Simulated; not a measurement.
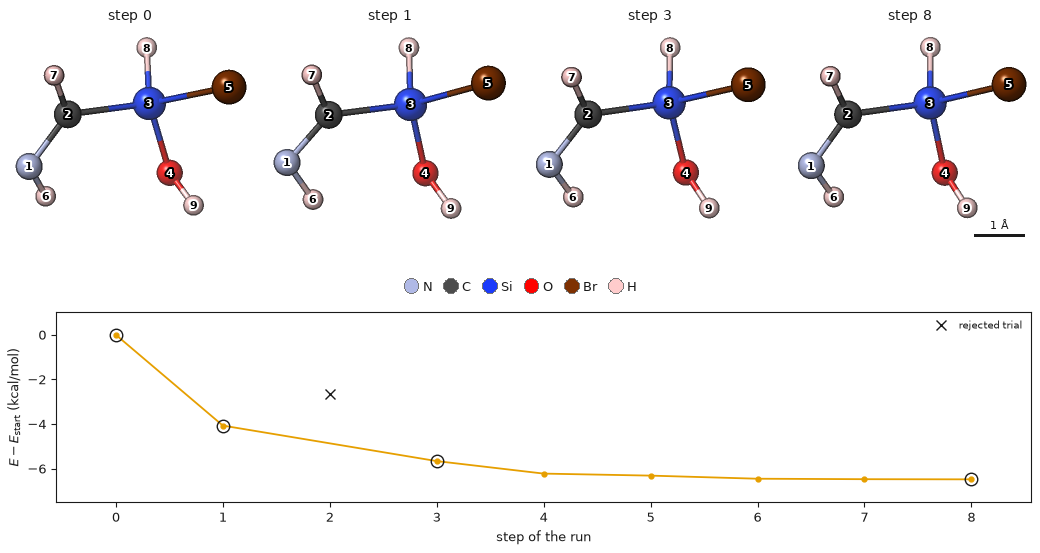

Frames of a relaxation of CH₄BrNOSi (coarse preliminary run), marked on the history of the run. Style: ball-and-stick. Shown at a tilt.

The start comes from a force field.

Computed with an electronic-structure code, RKS PBE-D4/def2-SVP.

Input file:
```yaml
crystal:
  periodic: [false, false, false]
  atoms:
    - {symbol: N, position_ang: [0.761700, 0.930000, 1.649700]}
    - {symbol: C, position_ang: [0.569400, 1.063100, 0.352800]}
    - {symbol: Si, position_ang: [-0.492800, -0.124600, -0.688600]}
    - {symbol: O, position_ang: [-0.877100, -1.444800, 0.198100]}
    - {symbol: Br, position_ang: [0.782600, -0.917900, -2.351100]}
    - {symbol: H, position_ang: [0.181000, 0.198100, 2.023000]}
    - {symbol: H, position_ang: [1.106500, 1.877400, -0.191400]}
    - {symbol: H, position_ang: [-1.618800, 0.554900, -1.249400]}
    - {symbol: H, position_ang: [-0.324000, -2.182600, 0.239900]}
basis:
  gaussian: {orbitals: def2-SVP}
hamiltonian: {xc: pbe, dispersion: d4}
relax: {f_tol: 0.03, max_steps: 200}
```

Launched with:
```bash
dft run in.yaml --threads 4 --pin off --events-out ev --progress --plain --max-ram 10444MiB
```

What happens along the run?

Answer. H6 moves most after the best rigid fit: 0.17 Å. By element the largest moves are H 0.17 Å, O 0.13 Å, Br 0.09 Å, Si 0.05 Å, N 0.05 Å, C 0.03 Å. Some distances before and after: Si3–H8 1.430 → 1.496 Å, O4–H9 0.923 → 0.974 Å, Si3–O4 1.636 → 1.678 Å, N1–H6 1.006 → 1.043 Å. Among the angles between lasting bonds that change: O4–Si3–H8 114.3° → 107.0°, O4–Si3–Br5 104.5° → 111.4°, Si3–O4–H9 121.9° → 116.2°. The energy falls by 6.48 kcal/mol in 7 accepted moves (8 points after the start). The largest force component goes from 2.4 to 0.025 eV/Å. The line search rejected the trial step at point 2 of the run, counted from 0. The run took 12 s on 4 threads of Intel Xeon Platinum 8175M @ 2.50GHz, with other jobs on the host. From step 0 to 1: H6 moves most (0.19 Å), energy −4.07 kcal/mol. From step 1 to 3: H6 moves most (0.10 Å), energy −1.59 kcal/mol. From step 3 to 8: N1 moves most (0.05 Å), energy −0.82 kcal/mol.
